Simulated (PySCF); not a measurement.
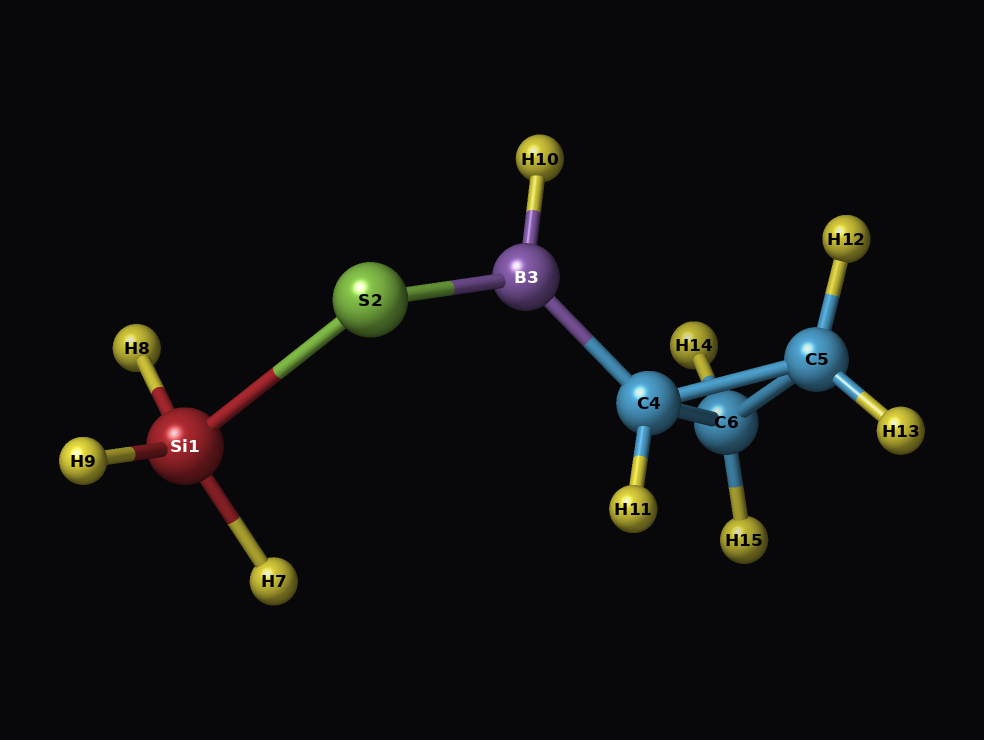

State: charge +1, doublet. Computed geometry: GFN2-xTB optimisation. No frequency run is at hand to confirm it as a minimum. Computed with UKS B3LYP, pcH-1 on B C H S Si, non-relativistic (PySCF 2.14.0). The run warned: orbitally degenerate or nearly so: second-order g, spin-orbit hyperfine and D do not apply. Fermi-contact and spin-dipolar terms alone, no spin-orbit part.

**Which nucleus has the largest dipolar (anisotropic) hyperfine coupling?**

33S at S2: principal values −77.0, −74.8, 151.9 MHz.

List the isotropic and dipolar parts for the nuclei with the largest dipolar parts, one of each equivalent set.

| atom | isotope | a_iso (MHz) | dipolar part (MHz) |
| --- | --- | --- | --- |
| S2 | 33S | 27.8 | −77.0, −74.8, 151.9 |
| C4 | 13C | 47.9 | −10.5, −9.9, 20.3 |
| B3 | 11B | −29.6 | −7.8, −2.0, 9.7 |
| C6 | 13C | 0.5 | −4.9, −4.6, 9.5 |
| H10 | 1H | 149.1 | −4.8, −2.5, 7.3 |
| H11 | 1H | −4.7 | −6.2, 0.6, 5.5 |
| H9 | 1H | −2.2 | −2.4, −2.0, 4.3 |
| H8 | 1H | 46.6 | −2.4, −1.3, 3.7 |

The geometry is semi-empirical. Around B, Si such bond lengths and angles can be off by a tenth of an ångström or more and by several degrees, and values that hang on the shape move with them.

The PySCF run behind this (15 atoms in its input) took 62 s of wall time on one thread of Arm Neoverse V2, with a peak memory of 0.93 GiB. The host was shared with other jobs, which can slow a run.
